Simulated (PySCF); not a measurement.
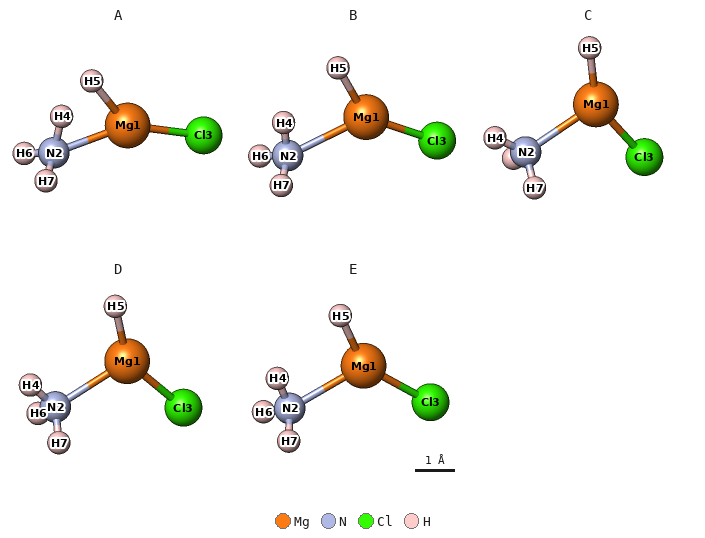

5 geometries from one relaxation of MgNH4Cl (started from a transition state, displaced along its imaginary mode), in shuffled order. The picture is a ball-and-stick view, seen at a tilt.

Level of theory: RKS PBE0-D4/def2-TZVP, density fitting in PySCF. 

**Order the frames from highest to lowest energy.**

A, B, E, D, C. They are steps 0, 3, 6, 12, 24, at +90.4 kJ/mol, +30.5 kJ/mol, +18.6 kJ/mol, +2.92 kJ/mol relative to the last. The atom that moves furthest after the best rigid fit is H5 (1.12 Å). By element the largest moves are H 1.12 Å, Cl 0.93 Å, Mg 0.63 Å, N 0.05 Å. Some distances before and after: Mg1–N2 2.047 → 2.179 Å, Mg1–H5 1.802 → 1.710 Å, Mg1–Cl3 2.182 → 2.235 Å, N2–H4 1.055 → 1.014 Å. Among the angles between lasting bonds that change: N2–Mg1–Cl3 149.3° → 97.5°, Mg1–N2–H4 66.3° → 116.5°, N2–Mg1–H5 69.3° → 113.0°. After 24 geometry steps the energy has fallen by 90.4 kJ/mol. Cost: 110 s on 4 threads of Oxide Virtual Turin-like, on a shared host.
